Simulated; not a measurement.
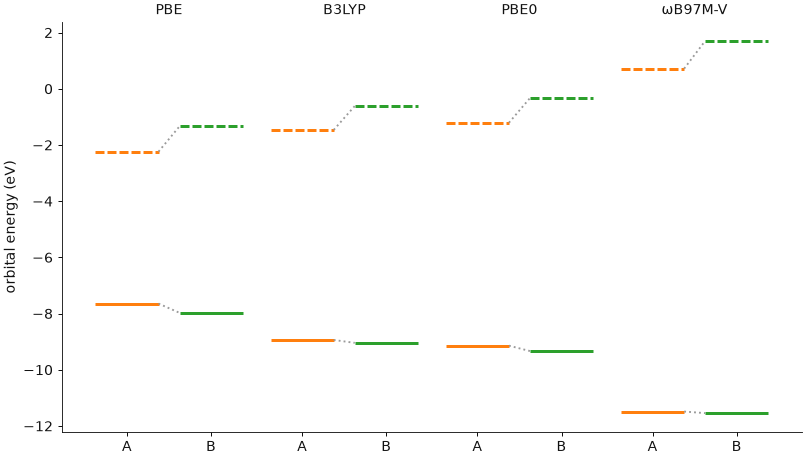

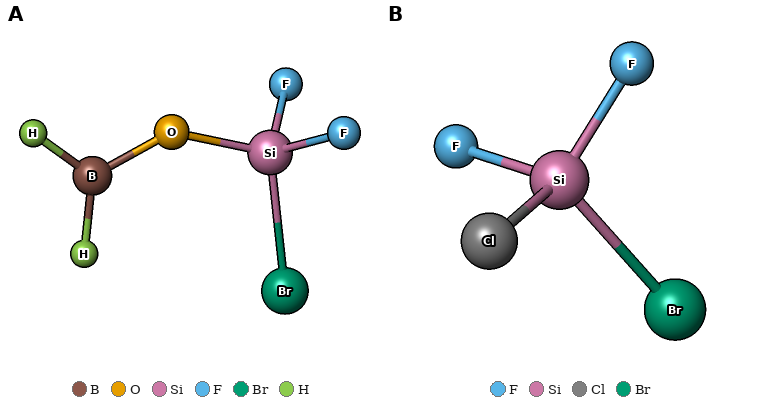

One change: A, BSiH₂OBrF₂ (SMILES BO[Si](F)(F)Br), becomes B, SiBrClF₂ (SMILES F[Si](F)(Cl)Br). BH₂O (bound through O) on Si is replaced by Cl. HOMO (solid) and LUMO (dashed) computed in def2-TZVPP at PBE0-D4/def2-TZVP geometries, both minima by their frequencies, gas phase. Empty levels above zero depend strongly on the basis.

**What does the change do to HOMO and LUMO?**

PBE: the HOMO falls by 0.33 eV, the LUMO rises by 0.90 eV, and the separation goes from 5.41 to 6.64 eV. B3LYP: the HOMO falls by 0.10 eV, the LUMO rises by 0.85 eV, and the separation goes from 7.48 to 8.43 eV. PBE0: the HOMO falls by 0.19 eV, the LUMO rises by 0.88 eV, and the separation goes from 7.93 to 9.00 eV. ωB97M-V: the HOMO falls by 0.06 eV, the LUMO rises by 0.99 eV, and the separation goes from 12.21 to 13.25 eV.

**Do the functionals agree on the effect?**

They agree on the direction for both levels; the HOMO shift lies between −0.33 and −0.06 eV and the LUMO shift between 0.85 and 0.99 eV, while the separations themselves differ by up to 6.8 eV between functionals.

Note: one conformer of each flexible molecule.
